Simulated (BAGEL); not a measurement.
# C3H3NO (SMILES O=C1C=CN1): HF/3-21G (density fitting with qzvpp-jkfit)

What is the energy change on altering one bond length of C3H3NO at HF/3-21G (density fitting with qzvpp-jkfit)? 

Program for the calculation: BAGEL 1.2.2.

3 further runs of the same task are left out: 1 that didn't finish, 2 set aside as unsound or not needed.

**1. The structure to begin with**

The species is C3H3NO (8 atoms), meant as a singlet with charge 0. SMILES: `O=C1C=CN1`. Geometry: relaxed at GFN2-xTB.

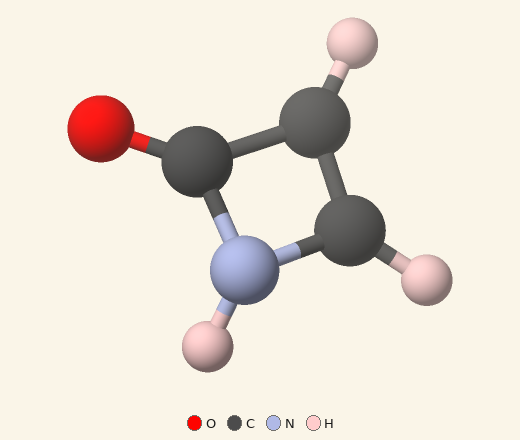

Viewed from a chosen angle; oxygen red, carbon dark grey, nitrogen light blue, hydrogen pink.

**2. The energy at HF/3-21G (density fitting with qzvpp-jkfit)**

hf.json

```json
{ "bagel" : [

{
  "title" : "molecule",
  "basis" : "3-21g",
  "df_basis" : "qzvpp-jkfit",
  "angstrom" : true,
  "geometry" : [
    { "atom" : "O", "xyz" : [   -0.187540,   -1.265490,    1.764920 ] },
    { "atom" : "C", "xyz" : [    0.016960,   -0.610350,    0.796380 ] },
    { "atom" : "C", "xyz" : [    0.603380,    0.722370,    0.426760 ] },
    { "atom" : "C", "xyz" : [    0.059120,    0.550520,   -0.786870 ] },
    { "atom" : "N", "xyz" : [   -0.375830,   -0.790920,   -0.568350 ] },
    { "atom" : "H", "xyz" : [    1.205580,    1.451870,    0.920510 ] },
    { "atom" : "H", "xyz" : [   -0.052280,    1.108340,   -1.696820 ] },
    { "atom" : "H", "xyz" : [   -1.269390,   -1.166340,   -0.856540 ] }
  ]
},
{
  "title" : "hf"
},
{
  "title" : "print",
  "file" : "orbitals.molden",
  "orbitals" : true
}

]}
```

Started as:

```sh
$ BAGEL_NUM_THREADS=1 BAGEL hf.json > hf.out
```

The program printed:

```text
* using 1 threads per process

  ===============================================================
  ===============================================================

  *** Geometry ***

  { "atom" : "O", "xyz" : [     -0.354399,     -2.391430,      3.335215 ] },
  { "atom" : "C", "xyz" : [      0.032050,     -1.153394,      1.504940 ] },
  { "atom" : "C", "xyz" : [      1.140223,      1.365081,      0.806460 ] },
  { "atom" : "C", "xyz" : [      0.111721,      1.040332,     -1.486969 ] },
  { "atom" : "N", "xyz" : [     -0.710216,     -1.494622,     -1.074026 ] },
  { "atom" : "H", "xyz" : [      2.278216,      2.743637,      1.739512 ] },
  { "atom" : "H", "xyz" : [     -0.098795,      2.094459,     -3.206525 ] },
  { "atom" : "H", "xyz" : [     -2.398799,     -2.204063,     -1.618626 ] },

  Number of auxiliary basis functions:      433

  Since a DF basis is specified, we compute 2- and 3-index integrals:
    o Being stored without compression. Storage requirement is 0.009 GB

  Number of basis functions:       51
  Number of electrons      :       36

    * METHOD: MOLECULE                             0.14

  *** RHF ***

  === Nuclear Repulsion ===
   156.4288295532

      * DIIS with orbital gradients will be used.

  === RHF iteration (3-21g) ===
      0       -243.03531164          0.02714646           0.03
      1       -243.13517137          0.01976097           0.02
      2       -243.19959941          0.00274580           0.03
      3       -243.20197936          0.00123281           0.02
      4       -243.20245656          0.00033689           0.03
      5       -243.20255084          0.00014676           0.02
      6       -243.20256455          0.00006162           0.02
      7       -243.20256699          0.00001757           0.03
      8       -243.20256712          0.00000821           0.02
      9       -243.20256714          0.00000417           0.02
     10       -243.20256715          0.00000189           0.03
     11       -243.20256715          0.00000061           0.03
     12       -243.20256715          0.00000027           0.03
     13       -243.20256715          0.00000015           0.03
     14       -243.20256715          0.00000005           0.03
     15       -243.20256715          0.00000003           0.03
     16       -243.20256715          0.00000001           0.03
     17       -243.20256715          0.00000000           0.03
    * SCF iteration converged.

    * Permanent dipole moment:
           (    0.341366,    -0.985312,     1.112223) a.u.

    * METHOD: HF                                   0.55

    * METHOD: PRINT                                0.01

  ===============================================================
```

Wall time 0.83 s (1 thread of Arm Neoverse V1, shared host).

**3. The distorted shape at the same level**

calc.json

```json
{ "bagel" : [

{
  "title" : "molecule",
  "basis" : "3-21g",
  "df_basis" : "qzvpp-jkfit",
  "angstrom" : true,
  "geometry" : [
    { "atom" : "O", "xyz" : [    0.259206,   -1.077794,    1.909004 ] },
    { "atom" : "C", "xyz" : [    0.463706,   -0.422654,    0.940464 ] },
    { "atom" : "C", "xyz" : [    1.050126,    0.910066,    0.570844 ] },
    { "atom" : "C", "xyz" : [    0.505866,    0.738216,   -0.642786 ] },
    { "atom" : "N", "xyz" : [    0.070916,   -0.603224,   -0.424266 ] },
    { "atom" : "H", "xyz" : [    1.652326,    1.639566,    1.064594 ] },
    { "atom" : "H", "xyz" : [    0.394466,    1.296036,   -1.552736 ] },
    { "atom" : "H", "xyz" : [   -1.269390,   -1.166340,   -0.856540 ] }
  ]
},
{
  "title" : "hf"
},
{
  "title" : "print",
  "file" : "orbitals.molden",
  "orbitals" : true
}

]}
```

Started as:

```sh
$ BAGEL_NUM_THREADS=1 BAGEL calc.json > calc.out
```

The program printed:

```text
* using 1 threads per process

  ===============================================================
  ===============================================================

  *** Geometry ***

  { "atom" : "O", "xyz" : [      0.489828,     -2.036735,      3.607495 ] },
  { "atom" : "C", "xyz" : [      0.876277,     -0.798700,      1.777219 ] },
  { "atom" : "C", "xyz" : [      1.984451,      1.719775,      1.078739 ] },
  { "atom" : "C", "xyz" : [      0.955948,      1.395026,     -1.214689 ] },
  { "atom" : "N", "xyz" : [      0.134012,     -1.139928,     -0.801747 ] },
  { "atom" : "H", "xyz" : [      3.122444,      3.098331,      2.011791 ] },
  { "atom" : "H", "xyz" : [      0.745433,      2.449153,     -2.934246 ] },
  { "atom" : "H", "xyz" : [     -2.398799,     -2.204063,     -1.618626 ] },

  Number of auxiliary basis functions:      433

  Since a DF basis is specified, we compute 2- and 3-index integrals:
    o Being stored without compression. Storage requirement is 0.009 GB

  Number of basis functions:       51
  Number of electrons      :       36

    * METHOD: MOLECULE                             0.14

  *** RHF ***

  === Nuclear Repulsion ===
   154.3789270305

      * DIIS with orbital gradients will be used.

  === RHF iteration (3-21g) ===
      0       -242.93387271          0.02708086           0.03
      1       -243.03855261          0.01966735           0.02
      2       -243.10235775          0.00286500           0.02
      3       -243.10502675          0.00149970           0.02
      4       -243.10567705          0.00038143           0.02
      5       -243.10578940          0.00019618           0.02
      6       -243.10581042          0.00008831           0.03
      7       -243.10581623          0.00002644           0.02
      8       -243.10581649          0.00001266           0.02
      9       -243.10581654          0.00000631           0.02
     10       -243.10581656          0.00000319           0.02
     11       -243.10581656          0.00000108           0.03
     12       -243.10581656          0.00000059           0.02
     13       -243.10581656          0.00000031           0.02
     14       -243.10581656          0.00000011           0.02
     15       -243.10581656          0.00000007           0.02
     16       -243.10581656          0.00000003           0.02
     17       -243.10581656          0.00000001           0.02
     18       -243.10581656          0.00000001           0.02
    * SCF iteration converged.

    * Permanent dipole moment:
           (    0.341030,    -1.032808,     1.076578) a.u.

    * METHOD: HF                                   0.56

    * METHOD: PRINT                                0.01

  ===============================================================
```

It took 0.83 s on 1 thread of Arm Neoverse V1, shared host.

**4. Outcome**

Level: HF/3-21G (density fitting with qzvpp-jkfit).

| quantity | value |
| --- | --- |
| first shape: total energy | -243.20257 Eh |
| first shape: dipole moment | 3.88 D |
| first shape: HOMO energy | -9.49 eV |
| first shape: LUMO energy | 2.83 eV |
| first shape: HOMO–LUMO gap | 12.33 eV |
| distorted shape: total energy | -243.10582 Eh |
| distorted shape: dipole moment | 3.89 D |
| distorted shape: HOMO energy | -9.33 eV |
| distorted shape: LUMO energy | 2.73 eV |
| distorted shape: HOMO–LUMO gap | 12.06 eV |
| energy change with the N5–H8 bond stretched from 1.011 to 1.517 Å | 2.633 eV |

**Reading.** With the N5–H8 bond stretched from 1.011 to 1.517 Å the energy rises by 2.63 eV (61 kcal/mol). The first shape isn't relaxed at this level, so the change isn't measured from a minimum.
